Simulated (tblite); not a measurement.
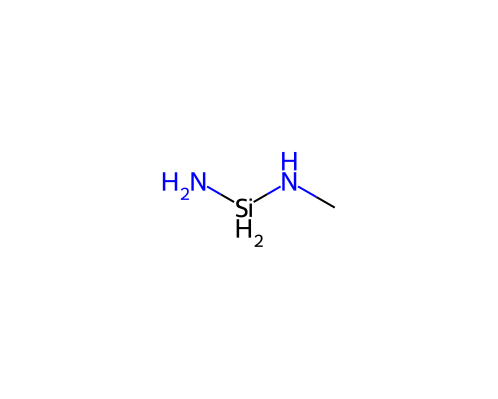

Figure made from data computed with tblite.

A structural formula.

Write the SMILES.

CN[SiH2]N

What is the molecular formula?

CH8N2Si.

An optimisation with GFN2-xTB gave a structure of which point group?

C1. Other conformers may differ.

Timing: the GFN2-xTB harmonic vibrations run behind this (12 atoms in its input) took 0.63 s of wall time on one thread of Intel Xeon at 2.5 GHz, with a peak memory of 0.18 GiB. The host was shared with other jobs, which can slow a run.
